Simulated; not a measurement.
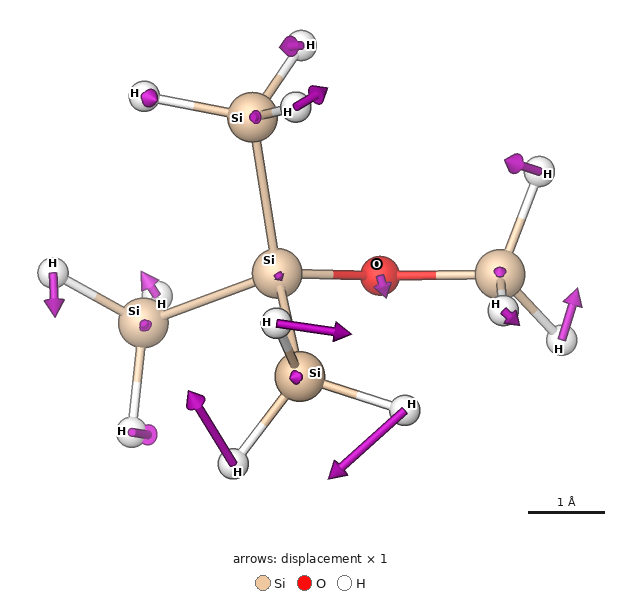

This is a relaxation of Si$_{5}$H$_{12}$O. The starting structure is drawn; purple arrows show the displacements, at their true length. The two geometries are superimposed by the best rigid fit.

The picture is a ball-and-stick view, seen face on.

The run prepares the start of a later molecular dynamics calculation, from a guessed geometry.

These are results of RKS revPBE-D4/STO-3G, not measurements.

Input
```yaml
crystal:
  periodic: [false, false, false]
  atoms:
    - { symbol: Si, position_ang: [0.0, 0.0, 0.0] }
    - { symbol: O, position_ang: [0.0, 0.0, 1.68] }
    - { symbol: Si, position_ang: [-1.3147, -0.4067, 2.6436] }
    - { symbol: H, position_ang: [-2.239, -1.2403, 1.8804] }
    - { symbol: H, position_ang: [-0.8506, -1.1432, 3.8157] }
    - { symbol: H, position_ang: [-1.9987, 0.8095, 3.0733] }
    - { symbol: Si, position_ang: [2.0935, 0.0, -0.7393] }
    - { symbol: H, position_ang: [2.5508, -1.3762, -0.9079] }
    - { symbol: H, position_ang: [2.1573, 0.6939, -2.0222] }
    - { symbol: H, position_ang: [2.951, 0.6823, 0.2255] }
    - { symbol: Si, position_ang: [-1.0456, 1.8115, -0.7393] }
    - { symbol: H, position_ang: [-2.4302, 1.478, -1.0607] }
    - { symbol: H, position_ang: [-1.0215, 2.8436, 0.2931] }
    - { symbol: H, position_ang: [-0.3743, 2.3069, -1.9374] }
    - { symbol: Si, position_ang: [-1.0456, -1.8115, -0.7393] }
    - { symbol: H, position_ang: [-1.7029, -2.4846, 0.3772] }
    - { symbol: H, position_ang: [-2.0454, -1.4265, -1.7311] }
    - { symbol: H, position_ang: [-0.0777, -2.7173, -1.3511] }
basis:
  gaussian: { orbitals: STO-3G }
hamiltonian:
  xc: revpbe
  dispersion: d4
relax:
  f_tol: 0.02
  max_steps: 40
```

Launched with:
```bash
dft run input.yaml --threads 2 --pin off --max-ram 3072MiB --backend cpu --events-out ev --progress --plain --runs-dir out
```

Which element moves most?

Hydrogen: up to 1.42 Å, against 0.33 Å for oxygen.

What happened in the run?

H18 moves most after the best rigid fit: 1.42 Å. Largest moves by element: H 1.42 Å, O 0.33 Å, Si 0.20 Å. Among the contacts that change: Si1–O2 1.680 → 1.748 Å, Si1–Si11 2.218 → 2.281 Å, Si1–Si7 2.220 → 2.269 Å, O2–Si3 1.680 → 1.727 Å. Among the angles between lasting bonds that change: Si1–O2–Si3 125.0° → 113.4°, O2–Si1–Si7 109.5° → 103.9°, O2–Si1–Si11 109.5° → 112.8°. Among other motions, groups turn about Si1–Si15 by about 50°, O2–Si3 by about 35°, Si1–Si7 by about 30°. Over 27 geometry steps the energy falls by 48.5 kJ/mol. Largest force component: 1.4 eV/Å at the start, 0.018 eV/Å at the end. The forces were under the threshold at step 22 (counted from 0), but the run went on from there. Cost: 80 s on 2 threads of Arm Neoverse V1, on a shared host, peak memory 0.14 GiB.

Limits of the set-up: STO-3G is a minimal basis, so the numbers are rough.
